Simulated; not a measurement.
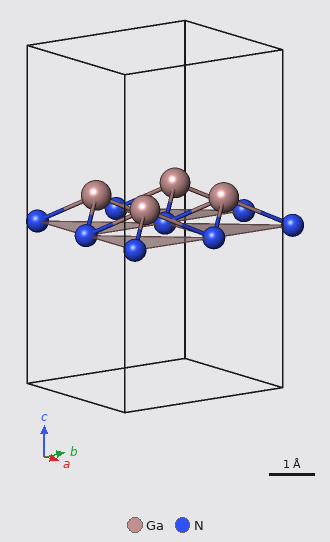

**Figure 1.** The structure (polyhedral view of the 2 × 2 repeat of the cell, with the vacuum cut short, seen slightly off an axis; polyhedra are completed across the faces of the cell).

Single-point calculation of GaN

- system: GaN (slab, 2 atoms in the cell)
- method: DFT LDA, scalar-relativistic, plane waves, PAW, PAW set soft_1, no spin polarisation

Figures and captions count atoms from 1; the log counts them from 0 in places.

Input
```yaml
crystal:
  lattice:
    - [2.917, 0.0, 0.0]
    - [-1.4585, 2.5261961029, 0.0]
    - [0.0, 0.0, 28.0]
  atoms:
    - { symbol: Ga, position: [0.3333333333, 0.6666666667, 0.51275] }
    - { symbol: "N", position: [0.6666666667, 0.3333333333, 0.48725] }
  periodic: [true, true, false]
basis:
  ecutwfc: 420
kpoints:
  mp_grid: { grid: [12, 12, 1] }
hamiltonian:
  xc: lda
  pseudopotentials: { kind: paw, paw: { folder: soft_1 } }
scf:
  occupations: { method: gaussian, width: 0.02 }
output:
  forces: true
  stress: true
  eigenvalues: true
  write_density: true
  write_potential: true
  elf: true
  volumetric_format: npy
```

Launch command:
```bash
dft run input.yaml --threads 1 --pin off --max-ram 3072MiB --backend cpu --events-out ev --progress --plain --runs-dir out
```

What the program printed
```
Warning: [file] the record states the generating functional pbe (its physics header spells it `PBE`), which answers neither for hamiltonian.xc's functional nor for the lda family's — results may be inconsistent (PPs are generated against a specific XC)
Warning: [file] the record states the generating functional pbe (its physics header spells it `PBE`), which answers neither for hamiltonian.xc's functional nor for the lda family's — results may be inconsistent (PPs are generated against a specific XC)
Engine: dft, x86_64-unknown-linux-gnu
Pseudopotentials: kind: paw
Pseudopotential: Ga, paw, valence charge 13, recommended cutoff 420 eV (normal), [file]
Pseudopotential: N, paw, valence charge 5, recommended cutoff 420 eV (normal), [file]
Functional definition: SPW92
  exchange = slater_x
  correlation = pw_c
Crystal: 2 atoms, lattice volume = 206.330 Å³
Basis set: ecut = 420 eV, 3993 PW (Γ)
Bands: 13, of which v1, the nominal top of the filled ones, is band 9 counted from 1 (8 counted from 0)
Symmetry: 6 space group operations
Space group: P3m1 (ITA 156), of the structure as read, at distance tolerance 5.9e-5 Å
k-points: 19 of 144 (time reversal used)
Non-local potential: Ga, projectors of the file, l = 0: 2, l = 1: 2, l = 2: 3, l = 3: 1
Non-local potential: N, projectors of the file, l = 0: 2, l = 1: 2, l = 2: 1
PAW form: soft (Blöchl's): semilocal exchange-correlation on the pseudo side does not see the compensation charge
PAW frozen core: Ga, regenerated for the run's functional, and the local potential with it (the file was generated under x = pbe(κ = 0.804, μ = 0.2195149727645171), c = pbe(β = 0.06672455060314922))
PAW frozen core: N, regenerated for the run's functional, and the local potential with it (the file was generated under x = pbe(κ = 0.804, μ = 0.2195149727645171), c = pbe(β = 0.06672455060314922))
PAW one-centre angular grid: Ga, 590 points (default); XC on 64 Gauss nodes
PAW one-centre angular grid: N, 110 points (default); XC on 64 Gauss nodes
Initial density: superposition of atomic densities (neutral atoms: chi_scale 0, normalization atom)
Initial wavefunctions: pseudopotential atomic-orbital guess
Functional: x = slater, c = lda
SCF iter   1: F=—  HF=-4082.658465 eV  |F-HF|=—  |Δ(HF+E_count)|=         —  Δρ=5.95e-2  dr2=1.47e1  ethr=3.10e-3  ⟨swp⟩=9.9  Hψ=2179  notcnv=0
preconditioner: auto → none  [insulator: Δε(μ)=3.179 eV  Ē_g=17.453 eV  σ=0.020 eV  W_gap=1.00  n_scr=16 (ndim 8)  ℏωp=11.0 eV  f_vac=0.810  D(μ)=0.00/eV (n_scr^D=0)  ε∞_Penn≈1.4]
SCF iter   2: F=—  HF=-4092.661967 eV  |F-HF|=—  |Δ(HF+E_count)|=    1.00e1  Δρ=1.25e-1  dr2=2.90e2  ethr=3.10e-3  ⟨swp⟩=7.7  Hψ=1130  notcnv=0  defer=10  recentre
preconditioner: auto → LDOS  [insulator: Δε(μ)=0.088 eV  Ē_g=13.026 eV  σ=0.020 eV  W_gap=0.67  n_scr=16 (ndim 8)  ℏωp=11.0 eV  f_vac=0.827  D(μ)=2.14/eV (n_scr^D=12)  ε∞_Penn≈1.7  β→1.0]
SCF iter   3: F=—  HF=-4080.811741 eV  |F-HF|=—  |Δ(HF+E_count)|=    1.19e1  Δρ=3.37e-2  dr2=5.87e0  ethr=3.10e-3  ⟨swp⟩=4.7  Hψ=1022  notcnv=0  defer=4
SCF iter   4: F=—  HF=-4079.823970 eV  |F-HF|=—  |Δ(HF+E_count)|=   9.88e-1  Δρ=6.37e-3  dr2=3.56e-1  ethr=3.10e-3  ⟨swp⟩=4.7  Hψ=767  notcnv=0  defer=4
SCF iter   5: F=—  HF=-4079.759400 eV  |F-HF|=—  |Δ(HF+E_count)|=   6.46e-2  Δρ=4.46e-3  dr2=3.79e-1  ethr=1.98e-3  ⟨swp⟩=4.3  Hψ=675  notcnv=0
SCF iter   6: F=—  HF=-4079.725823 eV  |F-HF|=—  |Δ(HF+E_count)|=   3.36e-2  Δρ=2.19e-3  dr2=2.01e-1  ethr=1.98e-3  ⟨swp⟩=3.6  Hψ=381  notcnv=0
SCF iter   7: F=—  HF=-4079.683729 eV  |F-HF|=—  |Δ(HF+E_count)|=   4.21e-2  Δρ=1.81e-3  dr2=1.18e-1  ethr=1.12e-3  ⟨swp⟩=4.7  Hψ=593  notcnv=0
SCF iter   8: F=—  HF=-4079.664360 eV  |F-HF|=—  |Δ(HF+E_count)|=   1.94e-2  Δρ=1.23e-3  dr2=7.05e-2  ethr=6.57e-4  ⟨swp⟩=3.6  Hψ=474  notcnv=0
SCF iter   9: F=—  HF=-4079.636101 eV  |F-HF|=—  |Δ(HF+E_count)|=   2.83e-2  Δρ=6.59e-4  dr2=1.90e-2  ethr=3.92e-4  ⟨swp⟩=5.7  Hψ=730  notcnv=0
SCF iter  10: F=—  HF=-4079.628784 eV  |F-HF|=—  |Δ(HF+E_count)|=   7.32e-3  Δρ=1.50e-4  dr2=5.54e-5  ethr=1.05e-4  ⟨swp⟩=5.3  Hψ=598  notcnv=0
SCF iter  11: F=—  HF=-4079.628814 eV  |F-HF|=—  |Δ(HF+E_count)|=   2.95e-5  Δρ=4.71e-5  dr2=5.48e-6  ethr=3.08e-7  ⟨swp⟩=3.1  Hψ=648  notcnv=0
SCF iter  12: F=—  HF=-4079.628813 eV  |F-HF|=—  |Δ(HF+E_count)|=   8.78e-7  Δρ=2.62e-5  dr2=2.14e-6  ethr=3.05e-8  ⟨swp⟩=2.5  Hψ=467  notcnv=0
SCF iter  13: F=—  HF=-4079.628812 eV  |F-HF|=—  |Δ(HF+E_count)|=   6.36e-7  Δρ=8.59e-6  dr2=2.28e-7  ethr=1.19e-8  ⟨swp⟩=3.1  Hψ=488  notcnv=0
SCF iter  14: F=-4079.628812 eV  HF=-4079.628812 eV  |F-HF|=6.61e-9  |Δ(HF+E_count)|=   6.58e-8  Δρ=1.90e-6  dr2=7.05e-9  ethr=5.56e-10  ⟨swp⟩=16.7  Hψ=2997  notcnv=0
SCF 1 converged in 14 iterations: F = -4079.628812 eV  dr2 = 7.05e-9
  greatest PAW one-centre occupation: 0.996 electrons in one spin orbital (limit 2), on the Ga atom at site 0 (counted from 0), in its partial waves of l = 2
```

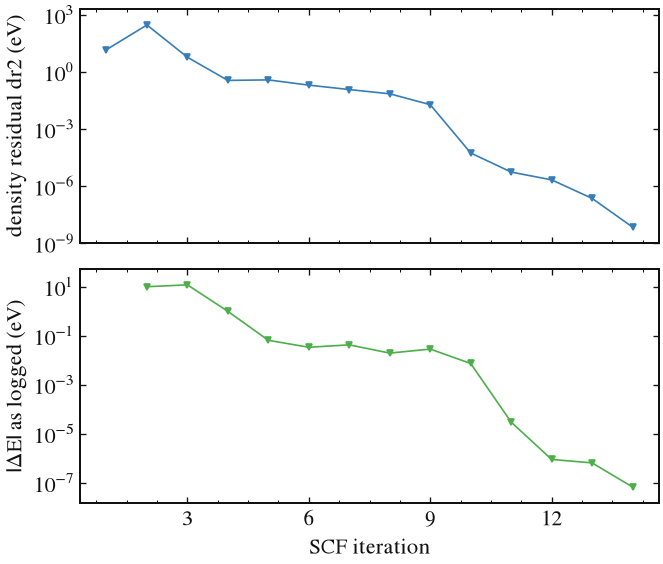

**Figure 2.** Convergence of the self-consistent field: density residual dr2 and size of the energy change against the SCF iteration. The residual comes down, with one marked jump up, by a factor of about 20, at step 2.

```
WARN: The output density's exchange-correlation potential varies sharply where the density is thin. Do not read a vacuum level from v_tot or v_xc, or from such a field of the output density. On a cell that repeats whose density bears no net charge and no dipole along the vacuum's axis use v_es (v_loc + v_h of the components); under efield.dipole_correction with no amplitude use v_es + v_field, which holds any external_charges[].barrier, or the levels of the report's work_function block, which leave it out; under a non-zero efield.amplitude the vacuum is tilted and has no level; on a cell that repeats and bears such a dipole with no correction it is tilted too, and efield.dipole_correction with no amplitude gives each side of its ramp a level where efield: is served; in a cell that repeats whose density bears a net charge (total_charge, or a fill off its count) it is curved and has none; of a slab under crystal.periodic whose density bears no net charge use v_es, which has a level on each side, short of where the two are joined; of another it falls or rises all the way out and has none; of a slab beside external_charges read slab_vacuum_level instead, which it has where they leave it neutral. The grid or the basis barely resolves most such structure, and the values can differ between equally converged runs; as a rule a tighter scf.convergence.dr2_threshold does not remove it. Where the density itself ripples (under the LDA too) a higher basis.ecutwfc lessens it. The files hold the spikes' plane waves up to the density's cutoff. Files: v_tot_of_output_density and the like, and their columns of v_z.tsv (output.write_potential); v_xc_of_output_density and the like, and their columns of v_comp_z.tsv (output.write_potential_components). Measured: with its Gaussian average of σ = 0.25 Å subtracted twice, the exchange-correlation potential is over 0.1 eV at 114 of the grid points where the equally averaged density (valence and model cores) is under 1e-3 e/Å³, and 0.268 eV at the most among them, at an averaged density of 4.0e-5 e/Å³. The input density's (outcome.potential() and, of a run that writes arrays, v_tot and v_xc) is over 0.1 eV, so measured, at 114 points of its own thin density, 0.268 eV at the most. See output.write_potential in the manual, Limitations
SCF converged after 14 iterations
Free energy (F): -4079.628812 eV
Harris-Foulkes:  -4079.628812 eV  (|F-HF|=6.61e-9)
Internal energy: -4079.628812 eV  (E = F + TS)
E sigma→0 (E₀):  -4079.628812 eV
Fermi energy:    -4.701766 eV
--- Per-component energies (eV) ---
  E_band       = -275.725172
  E_kinetic    = 241.035445
  E_local      = -26739.457596  (includes V_loc(G=0)·N_el)
  E_nonlocal   = -52.643371
  E_hartree    = 13419.666556
  E_xc         = -121.612407
  E_vxc        = -130.948456  (∫ρ·V_xc dr)
  E_paw        = -2035.434634  (= ΣΔE_a)
  E_vpaw       = -433.039159  (= ΣTr[D̂ρ^β])
  E_aug_tail   = 0.000582  (compensation charges beyond the density's cutoff)
  E_ewald      = 11207.008088
  E_core_change = 1.808525  (= ΣΔE_core)
  E_smearing   = -0.000000  (= −TS)
  E_closure    = 0.000000  (closes the sum)
  Σ components = -4079.628812   (vs F -4079.628812, Δ=0.00e0)
--- Forces (eV/Å), atoms counted from 1 ---
  atom   1  Ga    -0.00000000     0.00000000    -2.83320263
  atom   2  N      0.00000000     0.00000000     2.83316941
  max |Σ_I F_I| component: 3.32e-5 eV/Å
--- 2D stress c σ (N/m, compression-positive) ---
       11.513594      -0.000000       0.000000
       -0.000000      11.513594       0.000000
        0.000000       0.000000       0.000000
  P = ½ c Tr σ = 11.5136 N/m
--- Band table (eV; the first three rows and the last of 19) ---
  k-point 0: bands = ["-21.2344", "-19.1292", "-19.1292", "-18.7805", "-18.7805", "-18.5789", "-10.1142", "-4.8019", "-4.8019", "-4.6030", "-1.9354 (-1.9706°?)", "-1.2879", "-0.1436"]
  k-point 1: bands = ["-21.1665", "-19.1306", "-19.1105", "-18.7997", "-18.7785", "-18.5217", "-9.9810", "-5.3943", "-4.9394", "-4.4273", "-1.7633 (-1.8011°?)", "-1.1129", "0.0427"]
  k-point 2: bands = ["-20.9960", "-19.1162", "-19.0640", "-18.8376", "-18.7677", "-18.3551", "-9.6096", "-6.6169", "-5.2988", "-4.1496", "-1.2762 (-1.3130°?)", "-0.6193", "0.5549"]
  k-point 18: bands = ["-20.5603", "-19.0712", "-18.8667", "-18.8572", "-18.7471", "-16.0090", "-10.8819", "-9.6342", "-6.2465", "-2.5169", "0.4426", "2.2942", "5.5012"]
  ° read free of the cell's end (the report's vacuum.weakly_bound_levels)
  °? not known for the slab's own: over its row's bound_up_to_ev there, or no deeper under its free states than its continued_xc_part_ev in size
```

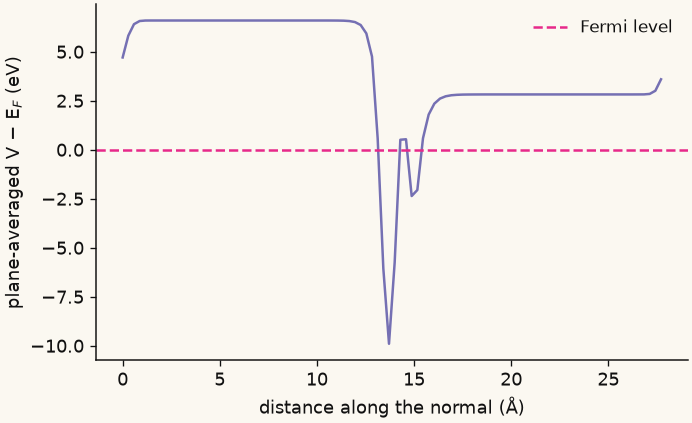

**Figure 3.** Plane average of the electrostatic potential energy of an electron across the cell, from the Fermi level. The vacuum level lies 2.82 eV above the Fermi level on the upper side and 6.59 eV on the lower.

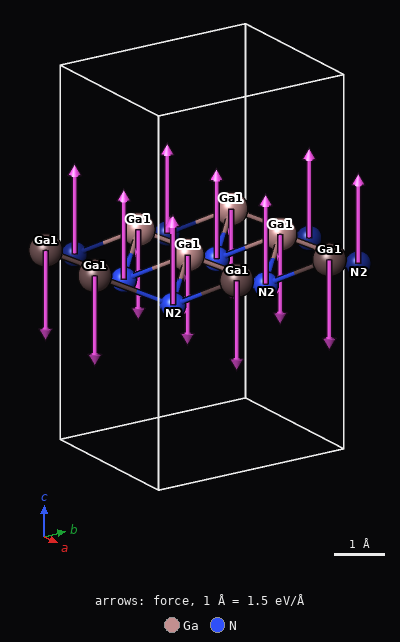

**Figure 4.** Forces on the atoms as pink arrows (ball-and-stick view of the 2 × 2 repeat of the cell, with the vacuum cut short, seen slightly off an axis; neighbours outside the cell are drawn fainter; atoms are numbered from 1 in the order of the input). The largest act on Ga1 (2.83 eV/Å); N2 (2.83 eV/Å). The geometry is not a stationary point of this energy.

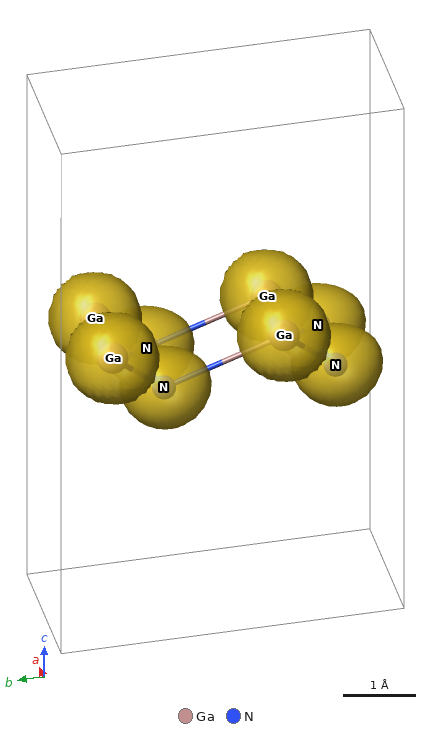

**Figure 5.** Isosurface of the valence charge density (pseudo) at 1.5 e/Å³ (yellow), seen at an oblique angle. Sticks mark near contacts. At this value the density breaks into separate islands; it holds about 60 % of the electrons treated as valence (semicore included). It is pinched off along the Ga–N (1.83 Å) contacts. On the grid the lowest density along these lines, outside the cores, is 0.9 e/Å³ (Ga–N, 1.83 Å). In a PAW calculation such maps are meaningful between the atoms, not at the nuclei.

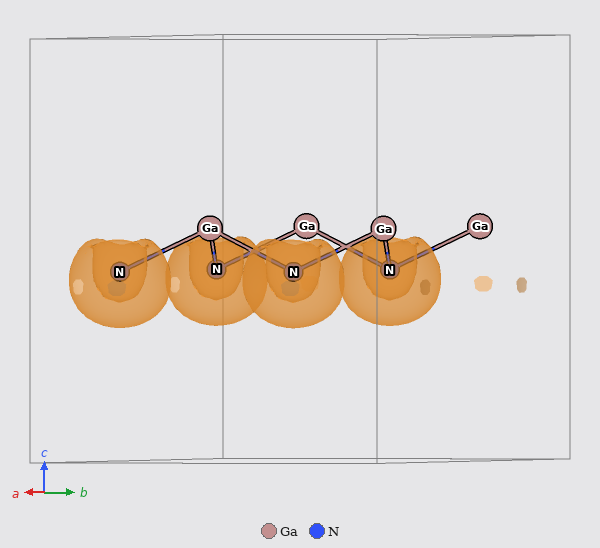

**Figure 6.** Isosurface of the ELF at 0.75 (orange), seen at an oblique angle. Core shells and regions of very low density are left out. Sticks mark near contacts. Counts are for one cell; the picture repeats the cell along the surface. Along the contacts the grid gives the following. Ga–N (1.83 Å): the ELF is about 0.50 at the midpoint.

Summary

- outcome: converged
- electrons treated: 18
- free energy: −4079.6288 eV
- work function, top face: 2.82 eV
- work function, bottom face: 6.59 eV
- Fermi energy: −4.702 eV
- gap on the k-point mesh: 0.20 eV
- work function (upper face): 2.82 eV
- largest force (length of the vector): 2.833 eV/Å
- hardware: 1 thread of Intel Xeon @ 2.50GHz (Skylake/Cascade Lake), 32 GiB of memory available, shared host
- wall time: 11 s
- peak memory: 0.42 GiB

The program warns: the PAW datasets were made with another functional; the exchange-correlation potential is rough where the density is thin.
